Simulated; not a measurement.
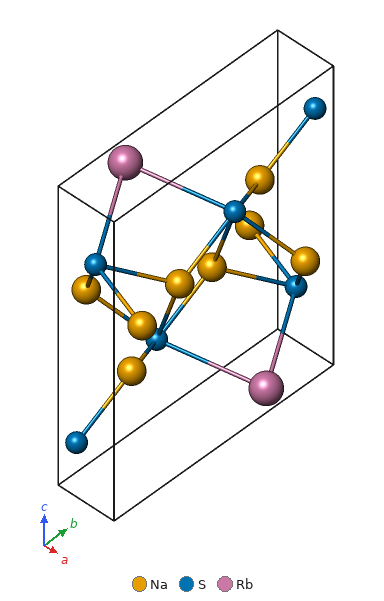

Drawn in the ball-and-stick manner and seen slightly off an axis. Atoms at the boundary of the simulation cell (the box) are drawn once for each face, edge or corner they touch.

```xyz
12
Lattice="0.0000 4.4254 0.0000 8.3617 -2.2127 0.0000 3.6049 0.0000 -8.1273" Properties=species:S:1:pos:R:3 pbc="T T T"
Na    3.1165    0.0000   -4.8845
Na    8.8502    2.2127   -3.2428
S     3.1333    2.2127   -6.3401
S     8.8334    0.0000   -1.7872
Na    2.8249    2.2127   -2.8925
Na    9.1418    0.0000   -5.2348
Na    5.1765    2.2127   -4.5407
Na    6.7902    0.0000   -3.5866
S     4.4249    0.0000   -2.4618
S     7.5417    2.2127   -5.6655
Rb    5.7069    0.0000   -7.7461
Rb    6.2598    2.2127   -0.3812
```

Theory: DFT, PAW plane waves, r2SCAN. Numerical settings: a cutoff energy of 500 eV, the zone sampled with 6×4×3 points, Fermi-Dirac smearing of 0.025 eV, no spin polarisation.

Question: How are the electrons shared out in a Bader analysis?

Answer: Rb +0.82 e; Na +0.79 e; S -1.61 to -1.57 e.

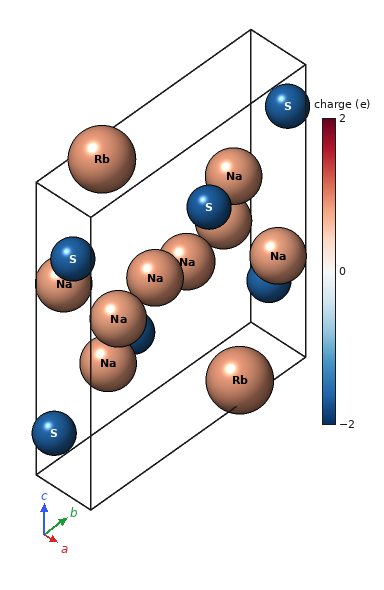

The atoms coloured by those charges.

The geometry is that of a generated cell, made by putting these elements into a known structure type (the compound may or may not exist in this form), without relaxation. It was the input of a calculation with the program.

At this level of theory the cell isn't at rest (force components up to 0.8 eV/Å), so its distances can differ from those at equilibrium, the more so the softer the solid.

Time and hardware: the run behind this (12 atoms in its input) took 4.3 min on one thread (processor not recorded). The program was a development build.
